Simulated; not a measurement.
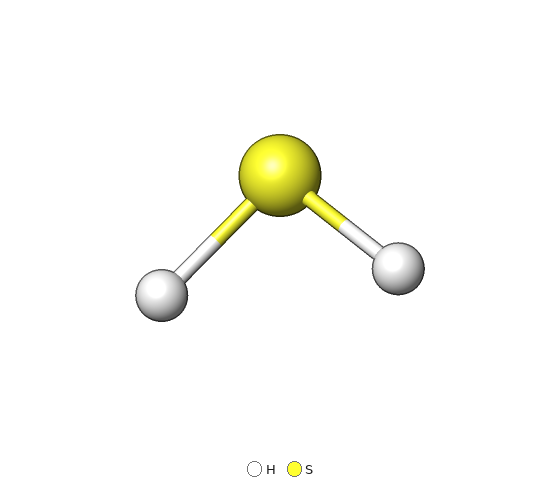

The picture shows a molecular structure as a ball-and-stick model. Every bond is drawn as one stick, whatever its order.

The computed structure is the end point of a PBE0-D4/def2-TZVP optimisation.

Question: What is the molecular formula?

Answer: H2S, 3 atoms: 2 hydrogen and 1 sulfur.

Question: Which point group does it belong to?

Answer: C2v.

Question: How many bonds of each kind are drawn?

Answer: 2 S–H. Sticks follow a distance rule.

The parts below concern this one geometry. Atoms keep their numbers from picture to picture.

## Geometry

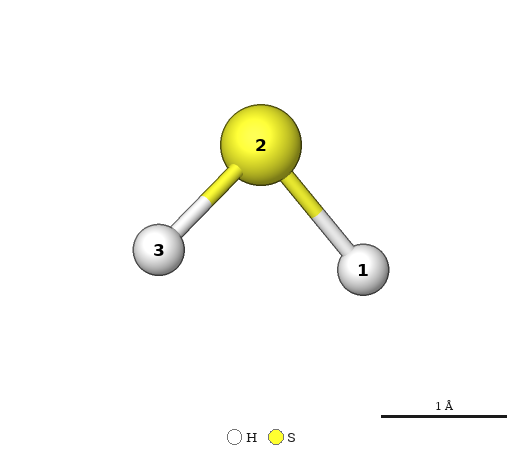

Atoms carry their numbers in the input.

Give the bond lengths.

| bond | length (Å) |
| --- | --- |
| H1–S2 | 1.341 |
| S2–H3 | 1.341 |

## Dipole moment

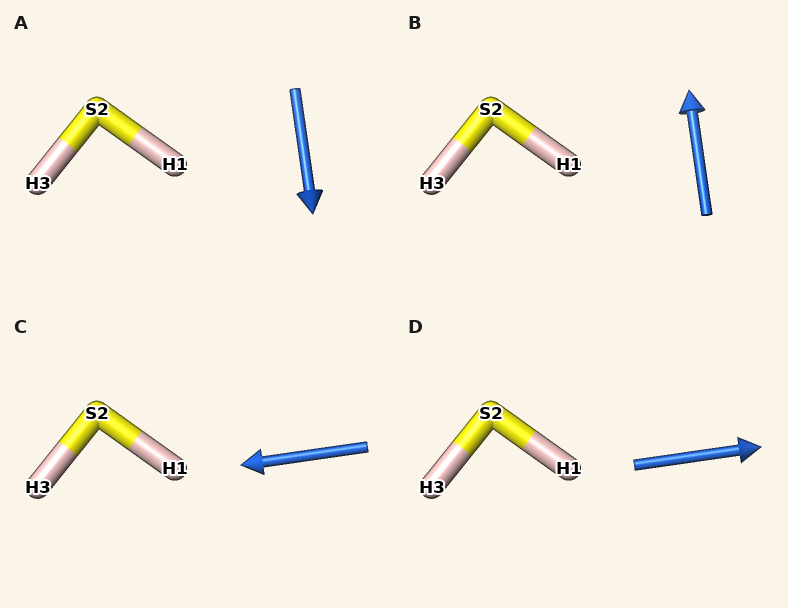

The same molecule four times, each with an arrow. Method: RKS PBE0-D4/def2-TZVP.

Question: Which arrow points along the dipole moment, from the negative to the positive end?

Answer: A. The dipole moment is 1.16 D; it points from the side of S2 to the side of H1, H3 (the outermost atoms at the two ends).

## Electronic properties

Properties computed with RKS PBE0-D4/def2-TZVPP.

What does the calculation give?

- HOMO energy (Kohn–Sham orbital): −7.49 eV
- LUMO energy (Kohn–Sham orbital): 0.60 eV
- HOMO–LUMO gap: 8.09 eV

## Charges

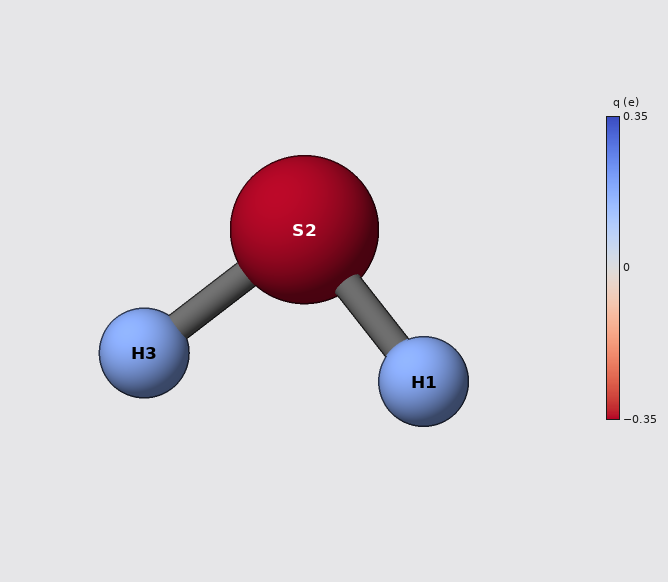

Atoms are coloured by their Mulliken charges. Level of theory: RKS PBE0-D4/def2-TZVP.

Give the Mulliken charges atom by atom.

```csv
atom,value (e)
H1,0.17
S2,−0.35
H3,0.17
```

Mulliken values depend strongly on the basis set and can even reverse the polarity of a bond.

Wall-clock times with 3 atoms in the input: PBE0-D4/def2-TZVPP, 0.15 s; PBE0-D4/def2-TZVP relaxation, 0.4 s; PBE0-D4/def2-TZVP vibrational analysis, 0.5 s. They ran on 8 threads of Arm Neoverse V2. Launch command: `dft run in.yaml --threads 8 --pin off --events-out ev --progress --plain --max-ram 19148MiB`. This isn't a like-for-like benchmark. The hosts were shared with other jobs. The program was a development build.
